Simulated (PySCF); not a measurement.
# C4H16B2N4 (SMILES CNB(N)N(C)BN(C)C): what the fields show

```yaml
atoms:
  - { symbol: C, position_ang: [2.5624, 1.4288, 0.5753] }
  - { symbol: N, position_ang: [1.5189, 0.6496, -0.0381] }
  - { symbol: B, position_ang: [1.1553, -0.7019, 0.1690] }
  - { symbol: N, position_ang: [1.9759, -1.5739, 0.9196] }
  - { symbol: N, position_ang: [-0.0343, -1.2067, -0.4976] }
  - { symbol: C, position_ang: [0.0041, -2.5997, -0.9162] }
  - { symbol: B, position_ang: [-1.1902, -0.4553, -0.8545] }
  - { symbol: N, position_ang: [-1.6778, 0.6598, -0.1492] }
  - { symbol: C, position_ang: [-1.2504, 1.0921, 1.1589] }
  - { symbol: C, position_ang: [-2.7587, 1.4755, -0.6482] }
  - { symbol: H, position_ang: [3.1506, 1.9594, -0.1813] }
  - { symbol: H, position_ang: [3.2339, 0.7781, 1.1312] }
  - { symbol: H, position_ang: [2.1584, 2.1734, 1.2736] }
  - { symbol: H, position_ang: [0.8973, 1.2012, -0.6061] }
  - { symbol: H, position_ang: [2.8601, -1.3099, 1.3115] }
  - { symbol: H, position_ang: [1.7449, -2.5357, 1.0796] }
  - { symbol: H, position_ang: [1.0130, -2.8883, -1.2178] }
  - { symbol: H, position_ang: [-0.6692, -2.7564, -1.7589] }
  - { symbol: H, position_ang: [-0.3164, -3.2668, -0.1061] }
  - { symbol: H, position_ang: [-1.8249, -0.8088, -1.7857] }
  - { symbol: H, position_ang: [-2.1165, 1.1589, 1.8292] }
  - { symbol: H, position_ang: [-0.7795, 2.0824, 1.1230] }
  - { symbol: H, position_ang: [-0.5400, 0.3799, 1.5670] }
  - { symbol: H, position_ang: [-2.4380, 2.5183, -0.7642] }
  - { symbol: H, position_ang: [-3.6100, 1.4630, 0.0436] }
  - { symbol: H, position_ang: [-3.0900, 1.1057, -1.6146] }
```

Geometry: GFN2-xTB.

Theory: PBE0/pcSseg-1, SCF density, gas phase, non-relativistic (PySCF 2.14.0).

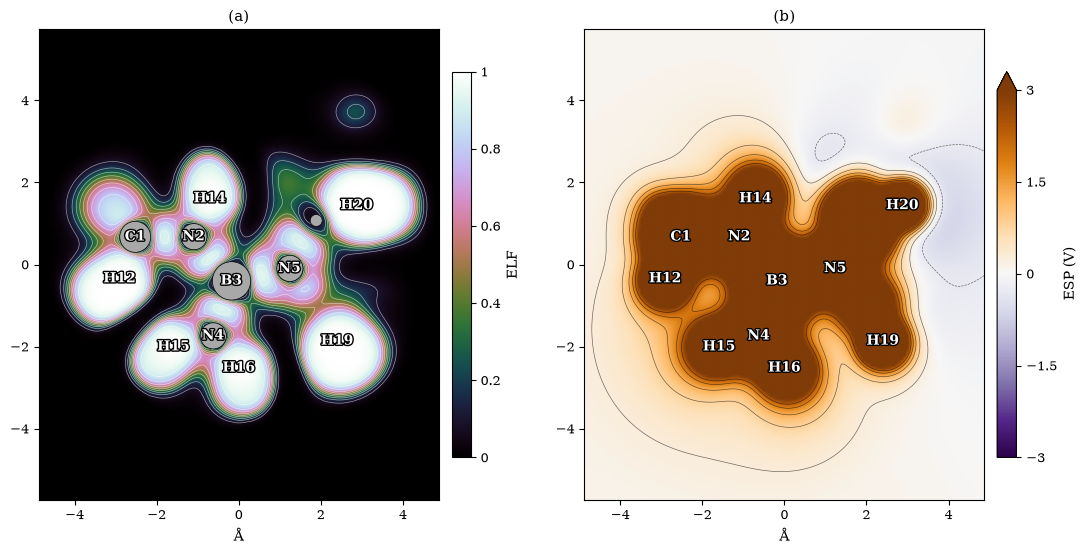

Figure 1. (a) electron localisation function; (b) molecular electrostatic potential on the plane of atoms B3, N2 and H14. Grey discs cover the atomic cores in the ELF map.

**Describe what can be read from this map.**

Atoms in the plane: C, N, B and H.
B–N (1.41 Å): the ELF peaks at about 0.95 between the atoms, as expected for a short, strongly polar bond.
C–N (1.44 Å): the ELF peaks at about 0.95 between the atoms, as expected for a shared electron pair.
N–H (1.00 Å): the ELF climbs to about 1 towards the hydrogen, as it does in any bond to H (an ordinary covalent bond to hydrogen).
B–N (1.45 Å): the ELF peaks at about 0.95 between the atoms, as expected for a polar covalent bond.
C–H (1.09 Å): the ELF climbs to about 1 towards the hydrogen (a covalent bond by its length).
In this plane, outside the dense part of the molecule, the potential is most negative (−0.6 V) near H20.

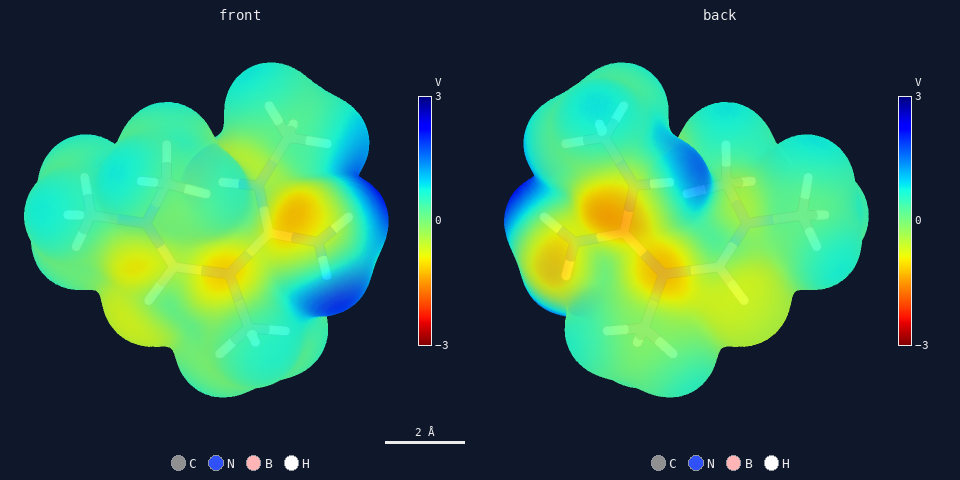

Figure 2. The electrostatic potential painted on the density surface at 0.004 e/bohr³, seen from the front and from behind; the colour scale runs from red (negative) to blue (positive).

**Where is the surface potential most negative and most positive?**

The most negative region (about −1.3 V) lies over N2, the most positive (about +2.0 V) over H15 and H16. N2 is a likely acceptor of a hydrogen bond.

Timing: the PBE0/pcSseg-1 NMR shielding run behind this (26 atoms in its input) took 2.1 min on one thread of Arm Neoverse N1, with a peak memory of 1.1 GiB. The host was shared, so the time is rough.
